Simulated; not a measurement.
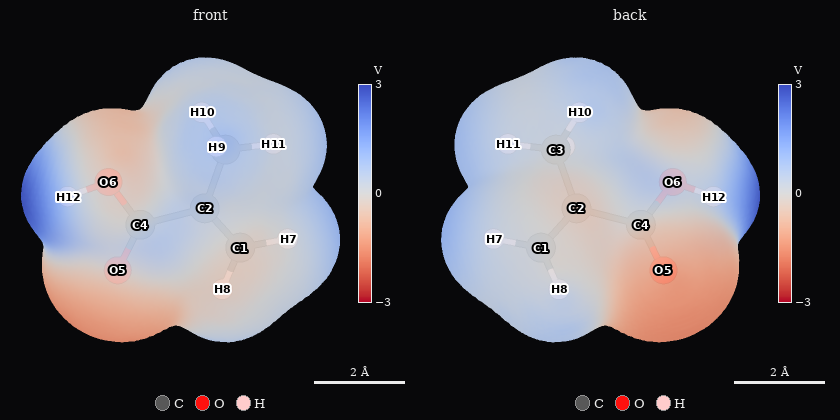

*C₄H₆O₂. The electrostatic potential painted on the density surface at 0.002 e/bohr³, seen from the front and from behind; red is negative and blue positive.*

Geometry: PBE0-D4/def2-TZVP.

These are results of RKS PBE0-D4/def2-TZVPP, not measurements.

```yaml
atoms:
  - { symbol: C, position_ang: [-0.5290, -1.4332, -0.6865] }
  - { symbol: C, position_ang: [-0.0469, -0.3337, -0.1149] }
  - { symbol: C, position_ang: [1.2315, -0.2792, 0.6558] }
  - { symbol: C, position_ang: [-0.8505, 0.9110, -0.2661] }
  - { symbol: O, position_ang: [-1.8928, 1.0100, -0.8583] }
  - { symbol: O, position_ang: [-0.2758, 1.9618, 0.3493] }
  - { symbol: H, position_ang: [-0.0020, -2.3779, -0.6208] }
  - { symbol: H, position_ang: [-1.4644, -1.4003, -1.2315] }
  - { symbol: H, position_ang: [1.0585, 0.0519, 1.6826] }
  - { symbol: H, position_ang: [1.9290, 0.4349, 0.2115] }
  - { symbol: H, position_ang: [1.7051, -1.2609, 0.6805] }
  - { symbol: H, position_ang: [-0.8627, 2.7155, 0.1984] }
```

> Which sites attract a positive test charge, and which a negative one?

A positive charge is drawn to the negative regions and a negative charge to the positive ones. The most negative region (about −1.6 V) lies over O5, the most positive (about +2.7 V) over H12. O5 is a likely acceptor of a hydrogen bond.

Timing: the PBE0-D4/def2-TZVPP single point behind this (12 atoms in its input) took 1.9 s of wall time on 4 threads of Intel Xeon 6975P-C. Command: `dft run in.yaml --threads 4 --pin off --events-out ev --progress --plain --max-ram 10444MiB`. The host was shared, and the program was a development build.
